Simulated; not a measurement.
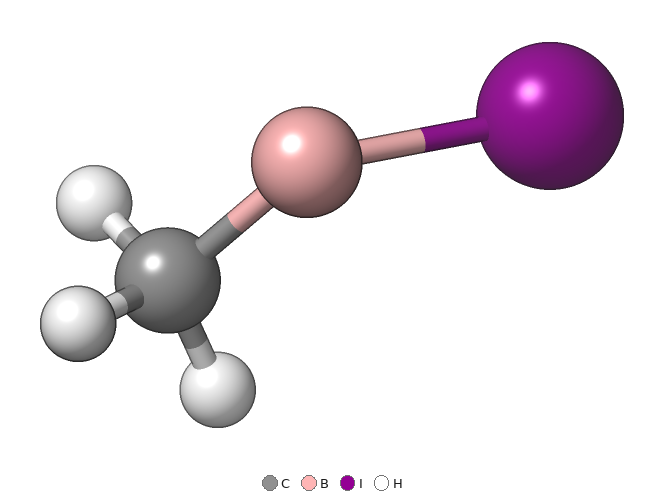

Starting geometry of the run.

Input file:

```yaml
crystal:
  periodic: [false, false, false]
  atoms:
    - {symbol: C, position_ang: [-0.352539, 0.347915, -0.326407]}
    - {symbol: B, position_ang: [0.116285, -1.039571, 0.152333]}
    - {symbol: I, position_ang: [1.780815, -1.479693, 1.356751]}
    - {symbol: H, position_ang: [-1.008509, 0.739870, 0.464371]}
    - {symbol: H, position_ang: [0.460062, 1.068824, -0.456479]}
    - {symbol: H, position_ang: [-0.954014, 0.298755, -1.236868]}
basis:
  gaussian: {orbitals: def2-SVP}
magnetization: {spin_polarized: true, initial_magnetization: 1}
hamiltonian: {xc: {name: PBE}, dispersion: d4}
md: {timestep: 0.5 fs, n_steps: 50, ensemble: nve, temperature: 1500, initial_velocities: maxwell_boltzmann, seed: 171}
```

It was started with:

```sh
dft run in.yaml --threads 2 --pin off --events-out ev --progress --plain --max-ram 32768MiB --backend cpu
```

Result (its end):

```
mean field -9856.90643887 eV, -362.2346303775 hartree, gradient 1.3e-5 eV, S^2 0.753348; 1 other end points of the search recorded, 0 dependent functions left out
the calculation of the forces begins
reference -9856.90646828 eV, -362.2346314582 hartree; 20, 19 occupied and 49, 50 virtual orbitals, 802 factors
md step    50: t =    25.00 fs  T =   555.7 K  F+E_penalty+E_count = -9857.01479620 eV  E_kin = 0.287298 eV  conserved = -9856.72749834 eV  (30 SCF iters, 3 dispersion substeps)
Total energy: -9857.01482561 eV, -362.2386135166 hartree
Atom 0 at    -0.424595     0.402391    -0.313034 Å, force    -4.433317    -3.627981    -0.320454 eV/Å
Atom 1 at     0.173672    -0.985096    -0.017862 Å, force     0.956592    -0.322170     0.788371 eV/Å
Atom 2 at     1.786433    -1.488420     1.371277 Å, force    -0.517153     0.162162    -0.390775 eV/Å
Atom 3 at    -0.784079     1.002009     0.512282 Å, force    -0.199578     0.442877     0.770896 eV/Å
Atom 4 at     0.215158     0.931623    -0.907861 Å, force     2.200725     1.996687    -2.219702 eV/Å
Atom 5 at    -1.397604     0.039247    -0.996383 Å, force     1.992731     1.348424     1.371664 eV/Å
Dipole moment:    -0.155911     0.319657    -0.082314 e Å
```

The calculation finished and met its thresholds.

Timing: the run behind this (6 atoms in its input) took 86 s of wall time on 2 threads (processor not recorded). The program was a development build.
